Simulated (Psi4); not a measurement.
# doublet CH6AlNO+ at 6 levels

Aim: a comparison of 6 runs (UHF/6-31G*, U-wB97M-V/6-31G*, UB2PLYP/6-31G*, UMP2/6-31G*, UCCSD/6-31G*, UCCSD(T)/6-31G*) of doublet CH6AlNO+. 

Program for the calculation: Psi4 1.11.

4 further runs of the same task are left out: 4 that didn't finish.

### 1 The molecule

CH6AlNO+: 10 atoms, total charge +1, spin state doublet. SMILES of the parent species: `[CH3][Al]([NH2])[OH]`. The coordinates come from a PBE0-D4/def2-TZVP relaxation. This is one conformer, not always the lowest. That shape belongs to the parent species and isn't relaxed for this state.

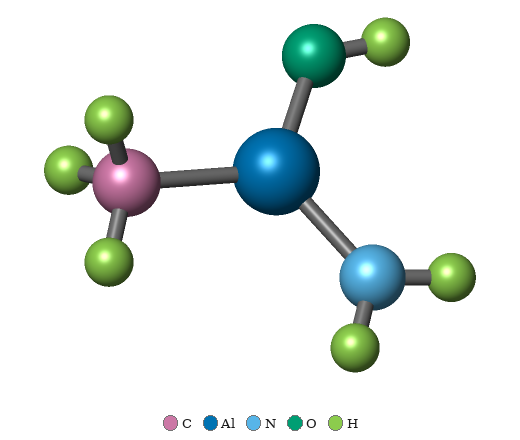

Viewed from a chosen angle; carbon pink, aluminium blue, nitrogen blue, oxygen teal, hydrogen green.

### 2 Energy and gradient at UHF/6-31G(d) (spherical functions) (run 1)

Input file ch6alno.xyz:

```xyz
10
CH6AlNO
C     -1.256300     1.059400    -0.079900
Al     0.360100    -0.011800    -0.153900
N      0.497500    -1.553400     0.706800
O      1.665800     0.571500    -1.074400
H     -1.627800     1.276900    -1.085300
H     -1.064700     2.023600     0.399900
H     -2.058000     0.565600     0.474700
H     -0.239800    -1.950800     1.265800
H      1.301300    -2.159000     0.719500
H      2.504900     0.126700    -1.170100
```

Input file run.py:

```python
import psi4

psi4.set_memory(2200000000)
psi4.set_num_threads(1)
psi4.core.set_output_file('run.log', False)

with open('ch6alno.xyz') as f:
    atoms = ''.join(f.readlines()[2:])
molecule = psi4.geometry('1 2\n' + atoms + 'symmetry c1\nno_reorient\nno_com')

psi4.set_options({
    'basis': '6-31G*',
    'reference': 'uhf',
    'puream': True,
    'e_convergence': 1e-09,
    'd_convergence': 1e-08,
    'scf_type': 'pk',
    'maxiter': 100,
})

result, w = psi4.gradient("hf", molecule=molecule, return_wfn=True)
psi4.oeprop(w, "MAYER_INDICES", "WIBERG_LOWDIN_INDICES", "DIPOLE", title="HF")
print('gradient / Eh bohr^-1')
print(result.np.round(6))
print(f'energy = {w.energy():.10f} Eh')
for k, v in sorted(psi4.core.scalar_variables().items()):
    print(f'{k:45s} {v:18.10f}')
```

Run with:

```
$ python run.py
```

run.log:

```text
[...]
  Running in c1 symmetry.
[...]
  Nuclear repulsion =  157.806078875420610
[...]
  Multiplicity = 2
[...]
  Nalpha       = 20
  Nbeta        = 19
[...]
    Number of basis functions: 72
[...]
   @UHF iter   1:  -412.17364456505965   -8.91920e-01   8.28655e-03 ADIIS/DIIS
[...]
   @UHF iter  17:  -412.35977249924179   -1.64846e-12   3.76081e-09 DIIS
[...]
   @S^2 Observed:                7.578364463E-01
[...]
  @UHF Final Energy:  -412.35977249924179
   => Energetics <=
    Nuclear Repulsion Energy =            157.8060788754206101
    One-Electron Energy =                -875.1813192197337230
    Two-Electron Energy =                 305.0154678450713845
    Total Energy =                       -412.3597724992417852
  UHF NO Occupations:
  HONO-2 :   18  A 1.9992135
  HONO-1 :   19  A 1.9974240
[...]
  -Total Gradient:
     Atom            X                  Y                   Z
    ------   -----------------  -----------------  -----------------
       1        0.008347164683     0.007157357102    -0.007923382757
       2        0.002351068543    -0.103084549998     0.060516963730
       3       -0.008904636124     0.065657403851    -0.035382525137
       4       -0.000759244041     0.029654845677    -0.017491288989
       5       -0.003601946855     0.002764730712    -0.004037966296
       6       -0.000977089216     0.005296872967     0.001712595381
       7        0.000149966584    -0.005526205672     0.002803468537
       8        0.005426017704     0.003005584558    -0.004141673973
       9       -0.005623530860     0.005309658995    -0.000700452142
      10        0.003592229582    -0.010235698192     0.004644261645
[...]
```

Standard output:

```text
gradient / Eh bohr^-1
[[ 0.008347  0.007157 -0.007923]
 [ 0.002351 -0.103085  0.060517]
 [-0.008905  0.065657 -0.035383]
 [-0.000759  0.029655 -0.017491]
 [-0.003602  0.002765 -0.004038]
 [-0.000977  0.005297  0.001713]
 [ 0.00015  -0.005526  0.002803]
 [ 0.005426  0.003006 -0.004142]
 [-0.005624  0.00531  -0.0007  ]
 [ 0.003592 -0.010236  0.004644]]
energy = -412.3597724992 Eh
CURRENT ENERGY                                   -412.3597724992
CURRENT REFERENCE ENERGY                         -412.3597724992
DD SOLVATION ENERGY                                 0.0000000000
HF KINETIC ENERGY                                 412.6000807525
HF POTENTIAL ENERGY                              -824.9598532518
HF TOTAL ENERGY                                  -412.3597724992
HF VIRIAL RATIO                                     1.9994175758
NUCLEAR REPULSION ENERGY                          157.8060788754
ONE-ELECTRON ENERGY                              -875.1813192197
PCM POLARIZATION ENERGY                             0.0000000000
PE ENERGY                                           0.0000000000
SCF ITERATION ENERGY                             -412.3597724992
SCF ITERATIONS                                     17.0000000000
SCF TOTAL ENERGY                                 -412.3597724992
TWO-ELECTRON ENERGY                               305.0154678451
```

Run time: 3.6 s. Hardware: 1 thread of Intel Xeon 6975P-C (Granite Rapids), shared host; peak memory 0.24 GiB.

### 3 The energy at U-wB97M-V/6-31G(d) (spherical functions) (run 2)

Input file input.dat:

```
memory 2200 MB

molecule {
  1 2
  C     -1.256300     1.059400    -0.079900
  Al     0.360100    -0.011800    -0.153900
  N      0.497500    -1.553400     0.706800
  O      1.665800     0.571500    -1.074400
  H     -1.627800     1.276900    -1.085300
  H     -1.064700     2.023600     0.399900
  H     -2.058000     0.565600     0.474700
  H     -0.239800    -1.950800     1.265800
  H      1.301300    -2.159000     0.719500
  H      2.504900     0.126700    -1.170100
  symmetry c1
}

set globals {
  basis                6-31G*
  reference            uks
  puream               true
  e_convergence        1e-09
  d_convergence        1e-08
  scf_type             pk
  dft_radial_points    99
  dft_spherical_points 590
  maxiter              100
}

E, wfn = energy("wb97m-v", return_wfn=True)
```

Run with:

```
$ psi4 -i input.dat -o output.dat -n 1
```

output.dat:

```text
[...]
  Running in c1 symmetry.
[...]
  Nuclear repulsion =  157.806078875420610
[...]
  Multiplicity = 2
[...]
  Nalpha       = 20
  Nbeta        = 19
[...]
    Number of basis functions: 72
[...]
   @UKS iter   1:  -413.46448024478968   -5.37200e-01   1.07961e-02 ADIIS/DIIS
[...]
   @UKS iter  18:  -413.74868447201561   -7.95808e-12   4.30908e-09 DIIS
[...]
   @S^2 Observed:                7.545437111E-01
[...]
  @UKS Final Energy:  -413.74868447201561
   => Energetics <=
    Nuclear Repulsion Energy =            157.8060788754206101
    One-Electron Energy =                -875.2228921202734000
    Two-Electron Energy =                 333.9442929210795796
    DFT Exchange-Correlation Energy =     -30.4366663600558489
    Empirical Dispersion Energy =           0.0000000000000000
    VV10 Nonlocal Energy =                  0.1605022118134619
    Total Energy =                       -413.7486844720156114
[...]
 Multipole Moments:
 ------------------------------------------------------------------------------------
     Multipole            Electronic (a.u.)      Nuclear  (a.u.)        Total (a.u.)
 ------------------------------------------------------------------------------------
 L = 1.  Multiply by 2.5417464519 to convert [e a0] to [Debye]
 Dipole X            :          3.4685587           -3.1322418            0.3363169
 Dipole Y            :         -2.5108707           -0.0705135           -2.5813842
 Dipole Z            :         -0.0412220            1.4406581            1.3994361
 Magnitude           :                                                    2.9555160
[...]
```

Wall time 3.7 min (1 thread of Intel Xeon 6975P-C (Granite Rapids), shared host); peak memory 1.5 GiB.

Runs 3 to 4 aren't shown in full; the table further down has their settings and results.

### 4 A single-point energy at UCCSD/6-31G(d) (spherical functions) (run 5)

Input file input.dat:

```
memory 2200 mb

molecule geom {
  1 2
  C
  Al 1 1.94054
  N 2 1.770936 1 121.77729
  O 2 1.700709 3 120.13547 1 179.84048
  H 1 1.093685 2 110.95664 4 54.93087
  H 1 1.093892 5 106.70331 2 120.96385
  H 1 1.092768 5 107.89139 6 115.5064
  H 3 1.006985 2 123.81596 4 -179.92181
  H 3 1.006483 8 109.89386 2 179.91628
  H 4 0.954513 2 124.70489 3 -0.36498
  units angstrom
  symmetry c1
  no_reorient
  no_com
}

set basis 6-31G*
set reference uhf
set puream true
set e_convergence 1e-09
set d_convergence 1e-08
set scf_type pk
set num_frozen_docc 8
set maxiter 100

e_tot, wfn = energy("ccsd", return_wfn=True)
```

Run with:

```
$ psi4 -i input.dat -o output.dat -n 1
```

output.dat:

```text
[...]
  Running in c1 symmetry.
[...]
  Nuclear repulsion =  157.806073312178654
[...]
  Multiplicity = 2
[...]
  Nalpha       = 20
  Nbeta        = 19
[...]
    Number of basis functions: 72
[...]
   @UHF iter   1:  -412.17364456611307   -8.91921e-01   8.28655e-03 ADIIS/DIIS
[...]
   @UHF iter  17:  -412.35977253572855   -1.19371e-12   3.76082e-09 DIIS
[...]
   @S^2 Observed:                7.578364505E-01
[...]
  @UHF Final Energy:  -412.35977253572855
   => Energetics <=
    Nuclear Repulsion Energy =            157.8060733121786541
    One-Electron Energy =                -875.1813088616484038
    Two-Electron Energy =                 305.0154630137411687
    Total Energy =                       -412.3597725357285526
  UHF NO Occupations:
  HONO-2 :   18  A 1.9992135
  HONO-1 :   19  A 1.9974240
[...]
 Multipole Moments:
 ------------------------------------------------------------------------------------
     Multipole            Electronic (a.u.)      Nuclear  (a.u.)        Total (a.u.)
 ------------------------------------------------------------------------------------
 L = 1.  Multiply by 2.5417464519 to convert [e a0] to [Debye]
 Dipole X            :          0.0081910           -0.0115845           -0.0033935
 Dipole Y            :         -0.5708463           -2.2361443           -2.8069906
 Dipole Z            :          4.3893139           -2.6250580            1.7642560
 Magnitude           :                                                    3.3153894
[...]
      * MP2 total energy                      = -412.846461183694601
[...]
      * CCSD total energy                     = -412.887932857110115
[...]
```

Run time: 19 s. Hardware: 1 thread of Intel Xeon 6975P-C (Granite Rapids), shared host; peak memory 0.38 GiB.

### 5 A single-point energy at UCCSD(T)/6-31G(d) (spherical functions) (run 6)

Input file ch6alno.py:

```python
import psi4

psi4.set_memory('2200 MB')
psi4.set_num_threads(1)
psi4.set_output_file('run.log', False)

m = psi4.geometry("""
1 2
C     -1.256300     1.059400    -0.079900
Al     0.360100    -0.011800    -0.153900
N      0.497500    -1.553400     0.706800
O      1.665800     0.571500    -1.074400
H     -1.627800     1.276900    -1.085300
H     -1.064700     2.023600     0.399900
H     -2.058000     0.565600     0.474700
H     -0.239800    -1.950800     1.265800
H      1.301300    -2.159000     0.719500
H      2.504900     0.126700    -1.170100
symmetry c1
""")

psi4.set_options({
    'reference': 'uhf',
    'puream': True,
    'e_convergence': 1e-09,
    'd_convergence': 1e-08,
    'scf_type': 'pk',
    'num_frozen_docc': 8,
    'maxiter': 100,
})

e = psi4.energy('ccsd(t)/6-31G*')
print(f'ccsd(t)/6-31G* energy: {e:.10f} Eh')
```

Run with:

```
$ python ch6alno.py
```

run.log:

```text
[...]
  Running in c1 symmetry.
[...]
  Nuclear repulsion =  157.806078875420610
[...]
  Multiplicity = 2
[...]
  Nalpha       = 20
  Nbeta        = 19
[...]
    Number of basis functions: 72
[...]
   @UHF iter   1:  -412.17364456506010   -8.91920e-01   8.28655e-03 DIIS/ADIIS
[...]
   @UHF iter  17:  -412.35977249924196   -1.42109e-12   3.76081e-09 DIIS
[...]
   @S^2 Observed:                7.578364463E-01
[...]
  @UHF Final Energy:  -412.35977249924196
   => Energetics <=
    Nuclear Repulsion Energy =            157.8060788754206101
    One-Electron Energy =                -875.1813192197344051
    Two-Electron Energy =                 305.0154678450718961
    Total Energy =                       -412.3597724992419558
  UHF NO Occupations:
  HONO-2 :   18  A 1.9992135
  HONO-1 :   19  A 1.9974240
[...]
 Multipole Moments:
 ------------------------------------------------------------------------------------
     Multipole            Electronic (a.u.)      Nuclear  (a.u.)        Total (a.u.)
 ------------------------------------------------------------------------------------
 L = 1.  Multiply by 2.5417464519 to convert [e a0] to [Debye]
 Dipole X            :          3.4107770           -3.1322418            0.2785352
 Dipole Y            :         -2.8162189           -0.0705135           -2.8867325
 Dipole Z            :          0.1658910            1.4406581            1.6065492
 Magnitude           :                                                    3.3153893
[...]
      * MP2 total energy                      = -412.846461134427443
[...]
      * CCSD total energy                     = -412.887932809879771
[...]
      * CCSD(T) total energy                     = -412.898373936966664
```

On the terminal:

```text
ccsd(t)/6-31G* energy: -412.8983739370 Eh
```

It took 33 s on 1 thread of Intel Xeon 6975P-C (Granite Rapids), shared host; peak memory 0.38 GiB.

### 6 All runs side by side

```csv
run,level,task,properties,energy (Eh),HOMO energy (eV),LUMO energy (eV),⟨S²⟩,wall time
1,UHF/6-31G* (spherical functions),gradient,"(mayer, wiberg, dipole)",-412.359772,-16.42,-6.54,0.758,3.6 s
2,U-wB97M-V/6-31G* (spherical functions),energy,–,-413.748684,-15.56,-9.82,0.755,3.7 min
3,"UB2PLYP/6-31G* (density fitting for correlation, spherical functions)",energy,–,-413.538311,-14.44,-10.06,0.755,17 s
4,UMP2/6-31G* (spherical functions),energy,–,-412.846461,-16.42,-6.54,0.758,3.3 s
5,UCCSD/6-31G* (spherical functions),energy,–,-412.887933,-16.42,-6.54,0.758,19 s
6,UCCSD(T)/6-31G* (spherical functions),energy,–,-412.898374,-16.42,-6.54,0.758,33 s
```

### 7 Outcome

| quantity | value |
| --- | --- |
| run 6: total energy | -412.89837 Eh |
| run 6: HOMO energy (Hartree–Fock orbitals) (highest over α and β) | -16.42 eV |
| run 6: LUMO energy (Hartree–Fock orbitals) (lowest over α and β) | -6.54 eV |
| run 6: correlation energy (8 core orbitals frozen) | -538.6 mEh |
| run 6: (T) correction | -10.44 mEh |
| run 6: ⟨S²⟩ of the reference determinant | 0.758 |
| run 6: T1 diagnostic | 0.026 |

Below the UHF energy at the same shape and in the same basis (6-31G*): UMP2 -486.7 mEh; UCCSD -528.2 mEh; UCCSD(T) -538.6 mEh. Totals of different functionals can't be ranked against each other. All runs together took 5 min, the longest 3.7 min.
